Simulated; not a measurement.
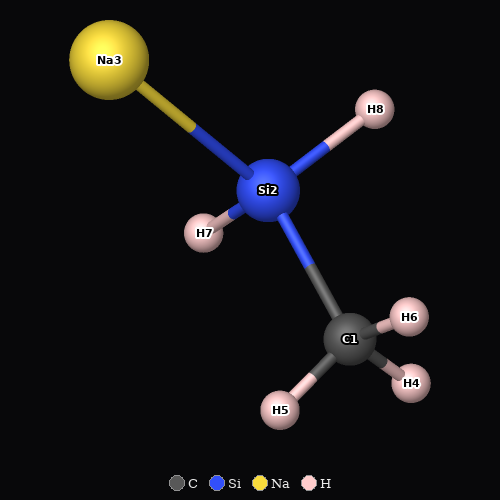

The system is CH₅NaSi (SMILES C[SiH2][Na]) with the probe H2; the picture shows it without the atoms that are moved over the map. The probe is moved over a plane parallel to the molecule's main plane, 2.88 Å above it. Coordinates scanned: (1) x of the probe's H atom; (2) y of the probe's H atom. Nothing is relaxed (molecule and probe rigid, the probe upright with H nearest the plane). The scan uses a 21 × 17 grid. Points are written as (first, second). All energies are given in kJ/mol relative to the lowest grid point. The calculation used RKS PBE-D4/def2-SVPD.

Range: x of the probe's H atom from −4.10 to 4.10 Å; y of the probe's H atom from −3.28 to 3.28 Å.

Q: Predict the map.

A: The lowest grid point is at (−0.41 Å, 0.41 Å). The highest grid point, (0.41 Å, −1.64 Å), lies 7.15 kJ/mol above the lowest. Fitted over the points near the minimum, the curvatures are about 0.01 and 0.058 eV/Å² along the soft and the stiff direction.

```tsv
y of the probe's H atom ↓, x of the probe's H atom →	−3.69	−2.87	−2.05	−1.23	−0.41	0.41	1.23	2.05	2.87	3.69
2.87	5.73	5.40	5.08	4.78	4.49	4.19	4.05	4.17	4.63	5.41
2.05	5.26	4.82	4.27	3.61	2.99	2.78	3.25	3.70	3.97	4.67
1.23	4.93	4.41	3.55	2.33	1.28	1.46	3.01	3.84	3.75	4.19
0.41	4.77	4.12	2.91	1.02	0.00	0.58	1.94	2.92	3.12	3.96
−0.41	4.70	3.84	2.27	0.43	0.78	2.67	2.61	1.98	2.64	4.07
−1.23	4.81	3.81	2.18	0.97	3.00	6.41	5.14	2.77	3.04	4.50
−2.05	5.21	4.29	2.95	2.02	3.71	6.32	5.06	3.32	3.74	5.08
−2.87	5.78	5.13	4.22	3.31	3.31	3.69	3.35	3.45	4.49	5.65
```

The table holds every second grid line.

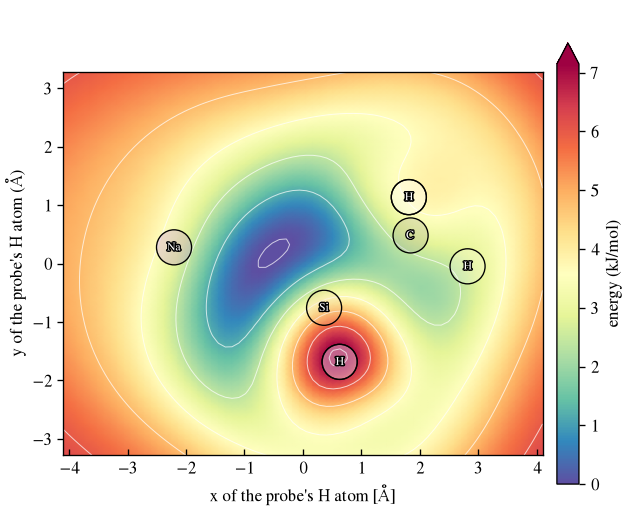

The picture shows a smooth colour map with a few white contour lines, labelled circles for the molecule's atoms, projected on the plane, one colour for all values above the top of the scale. Between grid points the surface is interpolated.

The whole map (357 points run) took 26 min on 1 thread of Arm Neoverse V2 (shared host).
